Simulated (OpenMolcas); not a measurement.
**CH4FSi (SMILES [CH2][SiH2]F), step by step**

Wanted: the energy (ROHF/ANO-RCC-MB), then a single-point energy (CASSCF(3,3)/ANO-RCC-VDZP), then the energy along one coordinate (CASPT2(3,3)/ANO-RCC-VDZP), then the energy along one coordinate (SC-NEVPT2(3,3)/ANO-RCC-VDZP), then an energy scan (MC-PDFT[tPBE](3,3)/ANO-RCC-VDZP) of CH4FSi. 

The calculation is run with OpenMolcas 26.06.

**1. Starting point**

CH4FSi has 7 atoms, charge 0, and is taken as a doublet. SMILES: `[CH2][SiH2]F`. The shape is that of a PBE0-D4/def2-TZVP optimisation. This is one conformer, not always the lowest.

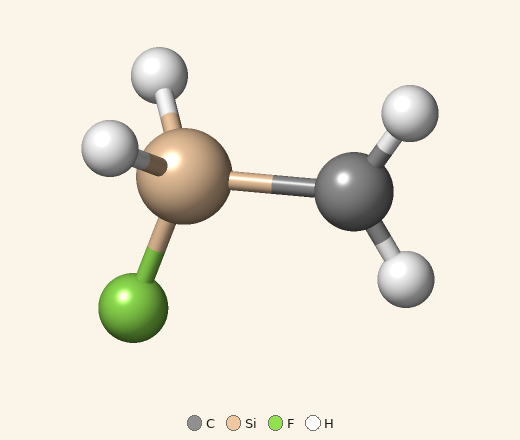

The structure, seen from a chosen angle (carbon grey, silicon light orange, fluorine green, hydrogen white).

**2. The energy at ROHF/ANO-RCC-MB (DKH2) (run 1)**

geom.xyz

```xyz
7

C     -0.871900     0.281100    -0.615800
Si     0.588600    -0.157300     0.392500
F      0.652600    -1.749500     0.550500
H     -1.536000    -0.466000    -1.038500
H     -1.136000     1.310700    -0.837900
H      0.509900     0.430600     1.755300
H      1.854000     0.282500    -0.251700
```

step1.input

```
* CH4FSi Hartree-Fock
>>> EXPORT MOLCAS_PRINT=2

&GATEWAY
 COORD=geom.xyz
 BASIS=ANO-RCC-MB
 GROUP=NoSym

&SEWARD

&SCF
 UHF
 SPIN=2
 PRORBITALS=0

&RASSCF
 FILEORB=$Project.UnaOrb
 SPIN=2
 NACTEL=1 0 0
 INACTIVE=16
 RAS2=1
 OUTORBITALS=Canonical
 ORBLISTING=Nothing
```

Started as:

```console
$ export MOLCAS_MEM=1860
$ pymolcas step1.input > step1.log
```

Output, shortened:

```text
--- Start Module: gateway ---
[...]
--- Stop Module: gateway /rc=_RC_ALL_IS_WELL_ ---
[...]
      Basis functions           23
[...]
--- Start Module: scf ---
[...]
       Convergence after  11 Iterations
[...]
::    Total SCF energy                               -429.1063660087
[...]
      Total spin, S                                     0.5071890978
[...]
--- Stop Module: scf /rc=_RC_ALL_IS_WELL_ ---
[...]
--- Start Module: rasscf ---
[...]
      Number of active orbitals                  1
[...]
      Spin quantum number                      0.5
[...]
      Active orbitals                            1
[...]
      Number of CSFs                             1
[...]
      Number of root(s) required                 1
[...]
      Convergence after  6 iterations
[...]
      printout of CI-coefficients larger than  0.05 for root  1
      energy=    -429.102799
      conf/sym  1     Coeff  Weight
             1  u   1.00000 1.00000
      Natural orbitals and occupation numbers for root  1
      sym 1:   1.000000
      ************************************************************************************************************************
      *                                                    Final results                                                     *
[...]
::    RASSCF root number  1 Total energy:   -429.10279855
[...]
      Total electronic charge=   33.000000
      Total            charge=   -0.000000
[...]
      Dipole Moment (debye):
      Origin of the operator (angstrom)=    0.2871   -0.5189    0.2170
                   X= -5.1003E-01               Y=  1.9159E+00               Z= -4.8132E-01           Total=  2.0402E+00
      Quadrupole Moment (debye*angstrom):
[...]
--- Stop Module: rasscf /rc=_RC_ALL_IS_WELL_ ---
[...]
```

Run time: 4.8 s. Hardware: 1 thread of Intel Xeon Platinum 8259CL at 2.50GHz (Skylake/Cascade Lake), shared host; peak memory 0.38 GiB.

**3. A single-point energy at CASSCF(3,3)/ANO-RCC-VDZP (DKH2) (run 2)**

geom.xyz is that of step 2.

step2.inp

```
* CH4FSi CASSCF

&GATEWAY
 Coord=geom.xyz
 Basis=ANO-RCC-MB
 Group=NoSym

&SEWARD

&RASSCF
 FileOrb=$CurrDir/step1.RasOrb
 Alter=2
 1 9 16
 1 18 23
 Spin=2
 Nactel=3 0 0
 Inactive=15
 Ras2=3
 OrbListing=Nothing
>>> COPY $Project.RunFile RUNFIL1
>>> COPY $Project.RasOrb INPORB

&GATEWAY
 Coord=geom.xyz
 Basis=ANO-RCC-VDZP
 Group=NoSym

&SEWARD
>>> COPY $Project.RunFile RUNFIL2

&EXPBAS

&RASSCF
 FileOrb=$Project.ExpOrb
 Spin=2
 Nactel=3 0 0
 Inactive=15
 Ras2=3
 OrbListing=Nothing
 OrbAppear=Compact
```

Started as:

```console
$ export MOLCAS_MEM=1860
$ pymolcas step2.inp > step2.log
```

Output, shortened:

```text
--- Start Module: gateway ---
[...]
      Basis functions           23
[...]
      Number of active orbitals                  3
[...]
      Spin quantum number                      0.5
[...]
      Active orbitals                            3
[...]
      Number of CSFs                             8
[...]
      Number of root(s) required                 1
[...]
      Convergence after 20 iterations
[...]
      printout of CI-coefficients larger than  0.05 for root  1
      energy=    -429.118436
      conf/sym  111     Coeff  Weight
             1  2u0   0.99433 0.98869
             8  0u2   0.09025 0.00814
      Natural orbitals and occupation numbers for root  1
      sym 1:   1.980541   1.000000   0.019459
      ************************************************************************************************************************
      *                                                    Final results                                                     *
[...]
::    RASSCF root number  1 Total energy:   -429.11843608
[...]
      Basis functions           66
[...]
      Convergence after 12 iterations
[...]
::    RASSCF root number  1 Total energy:   -429.36773638
[...]
      Total electronic charge=   33.000000
      Total            charge=   -0.000000
[...]
```

Wall time 18 s (1 thread of Intel Xeon Platinum 8259CL at 2.50GHz (Skylake/Cascade Lake), shared host); peak memory 0.42 GiB.

(Continued in part 2 of 4.)
